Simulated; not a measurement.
# F on Cu(110): change of the work function, part 2 of 4

How does F on the hollow site change the work function of Cu(110) as the layer fills?

Plane-wave DFT, PBE, built-in PAW.

So far, work function, upper face (eV): step 2 (the clean slab) 4.43.

### Step 3. Adsorbate added, k-mesh 4×4×1, coverage 0.111 ML

System of this step: Cu36F (F/Cu(110)). The cell holds 37 atoms: 36 Cu and 1 F. Its edges and angles: a = 10.830 Å, b = 7.658 Å, c = 22.395 Å, α = 90.0°, β = 90.0°, γ = 90.0°. Vacuum lies along c.

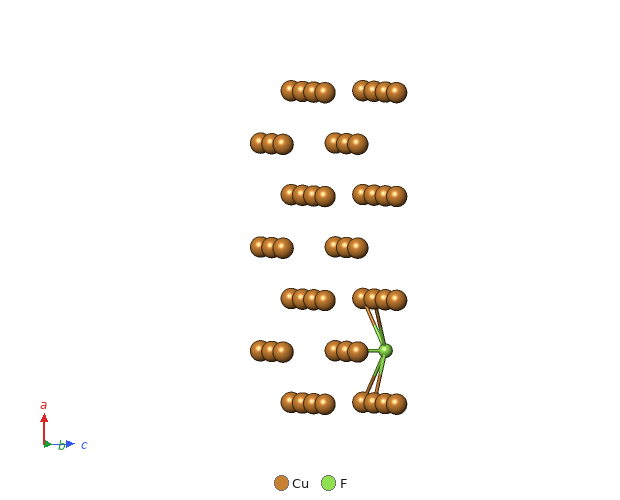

The cell of this step (copper orange, fluorine green). Bonds to atoms that aren't drawn are left out. Some periodic images of atoms are drawn too.

The clean slab as it ended is repeated in the plane and the adsorbate is set on one face; the cell's size fixes the coverage, and the k-mesh shrinks with it to keep the sampling density about even. Adsorbate and upper layers relax, since the dipole depends on the height.

File input.yaml:

```yaml
crystal:
  lattice:
    - [10.83, 0.0, 0.0]
    - [0.0, 7.6579664403, 0.0]
    - [0.0, 0.0, 22.3950408427]
  atoms:
    - { symbol: Cu, position: [0.1666666667, 0.1666666667, 0.4018746857] }
    - { symbol: Cu, position: [0.0, 0.0, 0.4588662201] }
    - { symbol: Cu, position: [0.1666666667, 0.1666666667, 0.5192531577] }
    - { symbol: Cu, position: [0.0, 0.0, 0.5713336686] }
    - { symbol: Cu, position: [0.1666666667, 0.5, 0.4018746857] }
    - { symbol: Cu, position: [0.0, 0.3333333333, 0.4588662201] }
    - { symbol: Cu, position: [0.1666666667, 0.5, 0.5192531577] }
    - { symbol: Cu, position: [0.0, 0.3333333333, 0.5713336686] }
    - { symbol: Cu, position: [0.1666666667, 0.8333333333, 0.4018746857] }
    - { symbol: Cu, position: [0.0, 0.6666666667, 0.4588662201] }
    - { symbol: Cu, position: [0.1666666667, 0.8333333333, 0.5192531577] }
    - { symbol: Cu, position: [0.0, 0.6666666667, 0.5713336686] }
    - { symbol: Cu, position: [0.5, 0.1666666667, 0.4018746857] }
    - { symbol: Cu, position: [0.3333333333, 0.0, 0.4588662201] }
    - { symbol: Cu, position: [0.5, 0.1666666667, 0.5192531577] }
    - { symbol: Cu, position: [0.3333333333, 0.0, 0.5713336686] }
    - { symbol: Cu, position: [0.5, 0.5, 0.4018746857] }
    - { symbol: Cu, position: [0.3333333333, 0.3333333333, 0.4588662201] }
    - { symbol: Cu, position: [0.5, 0.5, 0.5192531577] }
    - { symbol: Cu, position: [0.3333333333, 0.3333333333, 0.5713336686] }
    - { symbol: Cu, position: [0.5, 0.8333333333, 0.4018746857] }
    - { symbol: Cu, position: [0.3333333333, 0.6666666667, 0.4588662201] }
    - { symbol: Cu, position: [0.5, 0.8333333333, 0.5192531577] }
    - { symbol: Cu, position: [0.3333333333, 0.6666666667, 0.5713336686] }
    - { symbol: Cu, position: [0.8333333333, 0.1666666667, 0.4018746857] }
    - { symbol: Cu, position: [0.6666666667, 0.0, 0.4588662201] }
    - { symbol: Cu, position: [0.8333333333, 0.1666666667, 0.5192531577] }
    - { symbol: Cu, position: [0.6666666667, 0.0, 0.5713336686] }
    - { symbol: Cu, position: [0.8333333333, 0.5, 0.4018746857] }
    - { symbol: Cu, position: [0.6666666667, 0.3333333333, 0.4588662201] }
    - { symbol: Cu, position: [0.8333333333, 0.5, 0.5192531577] }
    - { symbol: Cu, position: [0.6666666667, 0.3333333333, 0.5713336686] }
    - { symbol: Cu, position: [0.8333333333, 0.8333333333, 0.4018746857] }
    - { symbol: Cu, position: [0.6666666667, 0.6666666667, 0.4588662201] }
    - { symbol: Cu, position: [0.8333333333, 0.8333333333, 0.5192531577] }
    - { symbol: Cu, position: [0.6666666667, 0.6666666667, 0.5713336686] }
    - { symbol: F, position: [0.1666666667, 0.1666666667, 0.5981253143] }
kpoints:
  mp_grid: { grid: [4, 4, 1] }
hamiltonian:
  xc: pbe
scf:
  occupations: { method: fermi_dirac, width: 0.1 }
  convergence: { dr2_threshold: 1.0e-08 }
efield:
  axis: 3
  dipole_correction: true
  ramp_position: 0.97
  ramp_width: 0.06
relax:
  f_tol: 0.02
  max_steps: 60
  constraints:
    - { sites: [0, 1, 4, 5, 8, 9, 12, 13, 16, 17, 20, 21, 24, 25, 28, 29, 32, 33] }
output:
  write_potential: true
  write_density: true
  volumetric_format: npy
```

Started as:

```console
> dft run input.yaml --threads 4 --pin off --max-ram 16384MiB --backend cpu --events-out ev --progress --plain --runs-dir out
```

Numbers of over 12 decimals in the logs are rounded to 6 here.

Output:

```text
[...]
Crystal: 37 atoms, lattice volume = 1857.350 Å³
Basis set: ecut = 420 eV, 36319 PW (Γ), exchange–correlation on 150×108×300 points (8 copies of the dense FFT grid, shifted against one another)
Bands: 415, of which v1, the nominal top of the filled ones, is band 346 counted from 1 (345 counted from 0)
Symmetry: 4 space group operations
[...]
k-points: 9 of 16
[...]
SCF iter   1: F=—  HF=-239297.165577 eV  |F-HF|=—  |Δ(HF+E_count)|=         —  Δρ=2.14e-3  dr2=3.71e-1  ethr=1.77e-3  p=0.052 e·Å  D=5.02e-3 V/Å  ΔV_dip=-0.11 eV  dr2_dipole=2.53e-3  V_vac-E_F(+/−)=4.21/4.32 eV  ⟨swp⟩=12.0  Hψ=19597  notcnv=0  defer=92
[...]
SCF iter  13: F=-239297.151947 eV  HF=-239297.151947 eV  |F-HF|=6.94e-8  |Δ(HF+E_count)|=   1.51e-7  Δρ=7.86e-7  dr2=7.09e-9  ethr=1.45e-12  p=0.004 e·Å  D=3.94e-4 V/Å  ΔV_dip=-0.01 eV  dr2_dipole=1.71e-11  V_vac-E_F(+/−)=4.42/4.43 eV  ⟨swp⟩=9.1  Hψ=23618  notcnv=0
SCF 1 converged in 13 iterations: F = -239297.151947 eV  dr2 = 7.09e-9
[...]
relax step   1: F+E_penalty+E_count = -239297.15194683 eV  Δ(F+E_penalty+E_count) = +0.000e0 eV  max|allowed force component| = 4.639e0 eV/Å  Δτ_max = 0.0000 Å  (13 SCF iters, accepted)
[...]
SCF iter  11: F=-239297.529708 eV  HF=-239297.529708 eV  |F-HF|=2.53e-7  |Δ(HF+E_count)|=   4.99e-7  Δρ=7.19e-7  dr2=8.59e-9  ethr=1.45e-12  p=-0.016 e·Å  D=-1.60e-3 V/Å  ΔV_dip=0.04 eV  dr2_dipole=1.53e-10  V_vac-E_F(+/−)=4.46/4.42 eV  ⟨swp⟩=8.7  Hψ=23730  notcnv=0
SCF 2 converged in 11 iterations: F = -239297.529708 eV  dr2 = 8.59e-9
relax step   2: F+E_penalty+E_count = -239297.52970821 eV  Δ(F+E_penalty+E_count) = -3.778e-1 eV  max|allowed force component| = 2.907e0 eV/Å  Δτ_max = 0.0895 Å  (11 SCF iters, accepted)
SCF iter   1: F=—  HF=-239297.899701 eV  |F-HF|=—  |Δ(HF+E_count)|=         —  Δρ=2.31e-3  dr2=1.38e-1  ethr=2.08e-4  p=-0.016 e·Å  D=-1.60e-3 V/Å  ΔV_dip=0.04 eV  dr2_dipole=7.45e-3  V_vac-E_F(+/−)=4.47/4.43 eV  ⟨swp⟩=6.0  Hψ=10949  notcnv=0  defer=344
[...]
SCF iter  13: F=-239297.859696 eV  HF=-239297.859696 eV  |F-HF|=3.46e-8  |Δ(HF+E_count)|=   1.05e-8  Δρ=4.08e-7  dr2=3.04e-9  ethr=1.45e-12  p=-0.064 e·Å  D=-6.25e-3 V/Å  ΔV_dip=0.14 eV  dr2_dipole=9.71e-11  V_vac-E_F(+/−)=4.55/4.41 eV  ⟨swp⟩=6.1  Hψ=22197  notcnv=0
SCF 3 converged in 13 iterations: F = -239297.859696 eV  dr2 = 3.04e-9
relax step   3: F+E_penalty+E_count = -239297.85969598 eV  Δ(F+E_penalty+E_count) = -3.300e-1 eV  max|allowed force component| = 1.002e0 eV/Å  Δτ_max = 0.1698 Å  (13 SCF iters, accepted)
[...]
relax step   4: F+E_penalty+E_count = -239298.00644700 eV  Δ(F+E_penalty+E_count) = -1.468e-1 eV  max|allowed force component| = 1.348e-1 eV/Å  Δτ_max = 0.1586 Å  (13 SCF iters, accepted)
[...]
relax step   5: F+E_penalty+E_count = -239298.00500305 eV  Δ(F+E_penalty+E_count) = +1.444e-3 eV  max|allowed force component| = 1.997e-1 eV/Å  Δτ_max = 0.1323 Å  (11 SCF iters, rejected (line search))
SCF iter   1: F=—  HF=-239298.017048 eV  |F-HF|=—  |Δ(HF+E_count)|=         —  Δρ=8.65e-4  dr2=1.64e-2  ethr=2.35e-5  p=-0.147 e·Å  D=-1.43e-2 V/Å  ΔV_dip=0.32 eV  dr2_dipole=1.49e-3  V_vac-E_F(+/−)=4.71/4.39 eV  ⟨swp⟩=6.0  Hψ=11505  notcnv=0  defer=70
[...]
SCF iter  10: F=-239298.011886 eV  HF=-239298.011886 eV  |F-HF|=9.08e-8  |Δ(HF+E_count)|=   6.42e-8  Δρ=5.88e-7  dr2=6.05e-9  ethr=1.45e-12  p=-0.120 e·Å  D=-1.17e-2 V/Å  ΔV_dip=0.26 eV  dr2_dipole=1.62e-11  V_vac-E_F(+/−)=4.65/4.39 eV  ⟨swp⟩=7.1  Hψ=23704  notcnv=0
SCF 6 converged in 10 iterations: F = -239298.011886 eV  dr2 = 6.05e-9
[...]
relax step   6: F+E_penalty+E_count = -239298.01188578 eV  Δ(F+E_penalty+E_count) = -5.439e-3 eV  max|allowed force component| = 1.906e-2 eV/Å  Δτ_max = 0.0541 Å  (10 SCF iters, accepted)
NSCF: frozen V_eff on 9 k-points
[...]
SCF converged after 10 iterations
Free energy (F): -239298.011886 eV
[...]
Internal energy: -239297.576072 eV  (E = F + TS)
E sigma→0 (E₀):  -239297.793979 eV
Entropy (-TS):   -0.435814 eV (-11.779 meV/atom)
Fermi energy:    0.446423 eV
Dipole field:    D = -0.011696 V/Å  (p = -0.120056 e·Å, saw-weighted, corrected)
Work function:   Φ+ = 4.6548 eV   Φ− = 4.3928 eV
[...]
--- Forces (eV/Å), atoms counted from 1 ---
  atom   1  Cu     0.00000000     0.00000000     0.13748847
  atom   2  Cu    -0.11222897    -0.05201391    -0.36143719
  atom   3  Cu     0.00000000     0.00000000    -0.00354487
  atom   4  Cu     0.00570960     0.00278291    -0.00587444
  atom   5  Cu     0.00000000    -0.00642222     0.32814435
  atom   6  Cu    -0.11222897     0.05201391    -0.36143719
  atom   7  Cu     0.00000000    -0.01905869     0.00177345
  atom   8  Cu     0.00570960    -0.00278291    -0.00587444
  atom   9  Cu     0.00000000     0.00642222     0.32814435
  atom  10  Cu    -0.10765975     0.00000000    -0.46890206
  atom  11  Cu     0.00000000     0.01905869     0.00177345
  atom  12  Cu    -0.00842411     0.00000000     0.00861559
  atom  13  Cu     0.00053107     0.00000000     0.41613218
  atom  14  Cu     0.11222897    -0.05201391    -0.36143719
  atom  15  Cu    -0.00498801     0.00000000     0.00697882
  atom  16  Cu    -0.00570960     0.00278291    -0.00587444
  atom  17  Cu     0.02609614     0.00386941     0.42817406
  atom  18  Cu     0.11222897     0.05201391    -0.36143719
  atom  19  Cu    -0.00439621    -0.00476146     0.00222431
  atom  20  Cu    -0.00570960    -0.00278291    -0.00587444
  atom  21  Cu     0.02609614    -0.00386941     0.42817406
  atom  22  Cu     0.10765975     0.00000000    -0.46890206
  atom  23  Cu    -0.00439621     0.00476146     0.00222431
  atom  24  Cu     0.00842411     0.00000000     0.00861559
  atom  25  Cu    -0.00053107     0.00000000     0.41613218
  atom  26  Cu     0.00000000     0.00652179    -0.33617975
  atom  27  Cu     0.00498801     0.00000000     0.00697882
  atom  28  Cu     0.00000000     0.00349064     0.00537306
  atom  29  Cu    -0.02609614     0.00386941     0.42817406
  atom  30  Cu     0.00000000    -0.00652179    -0.33617975
  atom  31  Cu     0.00439621    -0.00476146     0.00222431
  atom  32  Cu     0.00000000    -0.00349064     0.00537306
  atom  33  Cu    -0.02609614    -0.00386941     0.42817406
  atom  34  Cu     0.00000000     0.00000000    -0.33774859
  atom  35  Cu     0.00439621     0.00476146     0.00222431
  atom  36  Cu     0.00000000     0.00000000     0.01184323
  atom  37  F      0.00000000     0.00000000     0.01569860
  max |Σ_I F_I| component: 4.49e-5 eV/Å
--- Band table (eV; the first three rows and the last of 9) ---
  k-point 0: bands = [... 342 lower, -0.3208, -0.2430, -0.0801, 0.5816, 0.6092, 0.6369, 0.6462, 0.7983, ... 65 higher]
  k-point 1: bands = [... 342 lower, -0.1045, -0.0298, -0.0233, 0.0640, 0.3132, 1.0139, 1.0484, 1.1531, ... 65 higher]
  k-point 2: bands = [... 342 lower, 0.4775, 0.5098, 0.5215, 0.5342, 0.5668, 0.6756, 0.9251, 0.9262, ... 65 higher]
  k-point 8: bands = [... 342 lower, 0.5801, 0.5966, 0.6353, 0.6621, 0.6807, 0.6878, 0.7326, 0.7787, ... 65 higher]
--- Relaxed structure (6 steps of the walk, 5 accepted, 0 SCFs on fresh bases) ---
  F+E_penalty+E_count = -239298.01188578 eV   max|allowed force component| = 1.906e-2 eV/Å
  atoms:
    - { symbol: Cu, position: [0.166667, 0.166667, 0.4018746857] }
    - { symbol: Cu, position: [1.6666659794015235e-11, 1.6666659794015235e-11, 0.458866] }
    - { symbol: Cu, position: [0.166667, 0.166667, 0.512613] }
    - { symbol: Cu, position: [0.0059029, -0.00114661, 0.572591] }
    - { symbol: Cu, position: [0.166667, 0.500000, 0.4018746857] }
    - { symbol: Cu, position: [1.6666659794015235e-11, 0.333333, 0.458866] }
    - { symbol: Cu, position: [0.166667, 0.501729, 0.516576] }
    - { symbol: Cu, position: [0.0059029, 0.334480, 0.572591] }
    - { symbol: Cu, position: [0.166667, 0.833333, 0.4018746857] }
    - { symbol: Cu, position: [1.6666659794015235e-11, 0.666667, 0.458866] }
    - { symbol: Cu, position: [0.166667, 0.831604, 0.516576] }
    - { symbol: Cu, position: [0.00359939, 0.666667, 0.571090] }
    - { symbol: Cu, position: [0.500000, 0.166667, 0.4018746857] }
    - { symbol: Cu, position: [0.333333, 1.6666659794015235e-11, 0.458866] }
    - { symbol: Cu, position: [0.497165, 0.166667, 0.520176] }
    - { symbol: Cu, position: [0.327430, -0.00114661, 0.572591] }
    - { symbol: Cu, position: [0.500000, 0.500000, 0.4018746857] }
    - { symbol: Cu, position: [0.333333, 0.333333, 0.458866] }
    - { symbol: Cu, position: [0.497348, 0.498546, 0.520336] }
    - { symbol: Cu, position: [0.327430, 0.334480, 0.572591] }
    - { symbol: Cu, position: [0.500000, 0.833333, 0.4018746857] }
    - { symbol: Cu, position: [0.333333, 0.666667, 0.458866] }
    - { symbol: Cu, position: [0.497348, 0.834787, 0.520336] }
    - { symbol: Cu, position: [0.329734, 0.666667, 0.571090] }
    - { symbol: Cu, position: [0.833333, 0.166667, 0.4018746857] }
    - { symbol: Cu, position: [0.666667, 1.6666659794015235e-11, 0.458866] }
    - { symbol: Cu, position: [0.836169, 0.166667, 0.520176] }
    - { symbol: Cu, position: [0.666667, 0.000325739, 0.570617] }
    - { symbol: Cu, position: [0.833333, 0.500000, 0.4018746857] }
    - { symbol: Cu, position: [0.666667, 0.333333, 0.458866] }
    - { symbol: Cu, position: [0.835985, 0.498546, 0.520336] }
    - { symbol: Cu, position: [0.666667, 0.333008, 0.570617] }
    - { symbol: Cu, position: [0.833333, 0.833333, 0.4018746857] }
    - { symbol: Cu, position: [0.666667, 0.666667, 0.458866] }
    - { symbol: Cu, position: [0.835985, 0.834787, 0.520336] }
    - { symbol: Cu, position: [0.666667, 0.666667, 0.570035] }
    - { symbol: F, position: [0.166667, 0.166667, 0.619154] }
```

It took 49 min on 4 threads of Arm Neoverse V1, shared host; peak memory 13 GiB.

This run has no spin polarisation although its electron count is odd.

The steps of the relaxation:

```tsv
step	energy less that of the first step (eV)	largest force component (eV/Å)
1	0.0000	4.6388
2	-0.3778	2.9071
3	-0.7077	1.0021
4	-0.8545	0.1348
5	-0.8531	0.1997
6	-0.8599	0.0191
```

Relaxation step 5 was tried and not accepted.

Forces are held to the 4 operations that the run works with; a distortion that breaks them can't arise in this run.

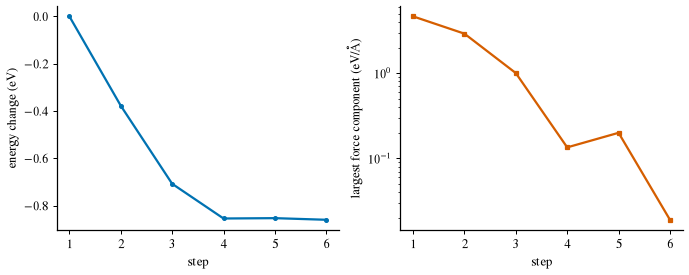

Energy and largest force along the relaxation.

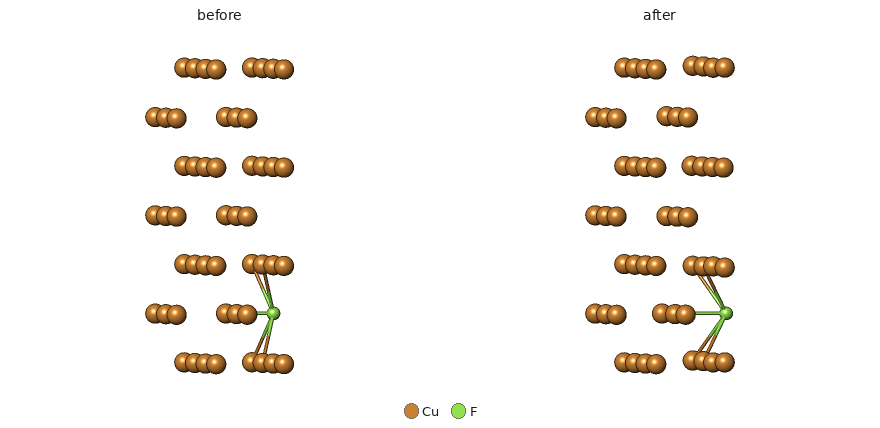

Before and after, at one scale. Bonds to atoms that aren't drawn are left out.

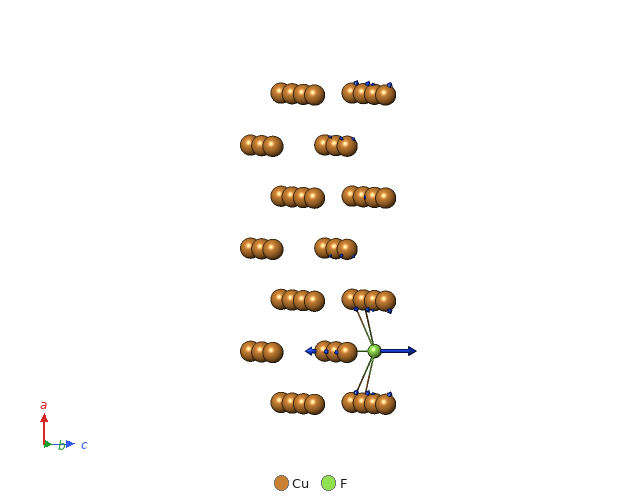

Displacements in the relaxation, exaggerated; the longest in the cell stands for 0.47 Å. Bonds to atoms that aren't drawn are left out. Some periodic images of atoms are drawn too.

The atoms that moved most (Å):

```tsv
atom	dx	dy	dz	length
F37	0.000	0.000	0.471	0.471
Cu3	0.000	0.000	-0.149	0.149
Cu20	-0.064	0.009	0.028	0.070
Cu16	-0.064	-0.009	0.028	0.070
Cu8	0.064	0.009	0.028	0.070
Cu4	0.064	-0.009	0.028	0.070
Cu7	0.000	0.013	-0.060	0.061
Cu11	0.000	-0.013	-0.060	0.061
```

Final coordinates:

```xyz
37
Lattice="10.8300 0.0000 0.0000 0.0000 7.6580 0.0000 0.0000 0.0000 22.3950" Properties=species:S:1:pos:R:3
Cu    1.8050    1.2763    9.0000
Cu    0.0000    0.0000   10.2763
Cu    1.8050    1.2763   11.4800
Cu    0.0639   -0.0088   12.8232
Cu    1.8050    3.8290    9.0000
Cu    0.0000    2.5527   10.2763
Cu    1.8050    3.8422   11.5687
Cu    0.0639    2.5614   12.8232
Cu    1.8050    6.3816    9.0000
Cu    0.0000    5.1053   10.2763
Cu    1.8050    6.3684   11.5687
Cu    0.0390    5.1053   12.7896
Cu    5.4150    1.2763    9.0000
Cu    3.6100    0.0000   10.2763
Cu    5.3843    1.2763   11.6494
Cu    3.5461   -0.0088   12.8232
Cu    5.4150    3.8290    9.0000
Cu    3.6100    2.5527   10.2763
Cu    5.3863    3.8179   11.6530
Cu    3.5461    2.5614   12.8232
Cu    5.4150    6.3816    9.0000
Cu    3.6100    5.1053   10.2763
Cu    5.3863    6.3928   11.6530
Cu    3.5710    5.1053   12.7896
Cu    9.0250    1.2763    9.0000
Cu    7.2200    0.0000   10.2763
Cu    9.0557    1.2763   11.6494
Cu    7.2200    0.0025   12.7790
Cu    9.0250    3.8290    9.0000
Cu    7.2200    2.5527   10.2763
Cu    9.0537    3.8179   11.6530
Cu    7.2200    2.5502   12.7790
Cu    9.0250    6.3816    9.0000
Cu    7.2200    5.1053   10.2763
Cu    9.0537    6.3928   11.6530
Cu    7.2200    5.1053   12.7660
F     1.8050    1.2763   13.8660
```

This step gave:

```yaml
energy_at_zero_smearing: -239297.7940 eV
work_function_upper_face: 4.655 eV
work_function_lower_face: 4.393 eV
dipole_along_the_normal: -0.1201 e·Å
step_between_the_vacuum_levels: 0.2620 eV
```

Running mean over 1.276 Å of the planar mean; the ramp of the sawtooth is left out. Table of electron's electrostatic potential energy less the Fermi level by z:

```tsv
z (Å)	electron's electrostatic potential energy less the Fermi level (eV)
3	4.39
4	4.39
5	4.39
6	4.37
7	4.14
8	0.928
9	-7.52
10	-8.68
11	-8.31
12	-9.48
13	-6.82
14	1.96
15	4.44
16	4.64
17	4.65
18	4.65
19	4.65
```

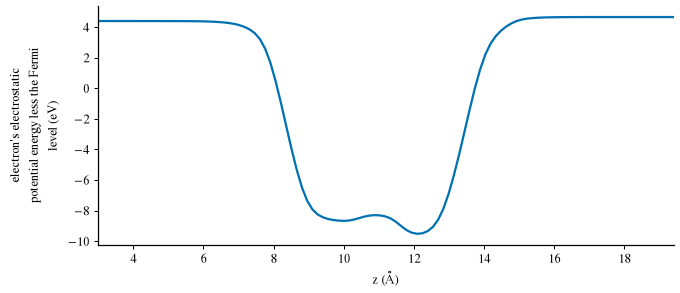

Electron's electrostatic potential energy less the Fermi level, plotted against z.

The relaxation took 6 steps and lowered the energy by 0.86 eV; the largest force on the free atoms ends at 0.019 eV/Å.

The covered face has 4.65 eV, +0.22 eV against the clean one; the bare back face has moved by -0.03 eV, a measure of how thin the slab is.

(Part 2 of 4 ends here.)

[Logs are printed without paths, hosts, clocks, repeated set-up lines and the standing remarks that a program may print on its own settings, such as how far it seeks lower states.]

[Hosts, paths, dates, database ids (printed as entryN), source tags and the programs' standing remarks are cut or masked in the printed files.]

[Maps of the electrostatic potential energy from the program leave out the sawtooth potential of an applied field or a dipole correction, so their vacuum need not be flat; planar profiles and work functions include it.]
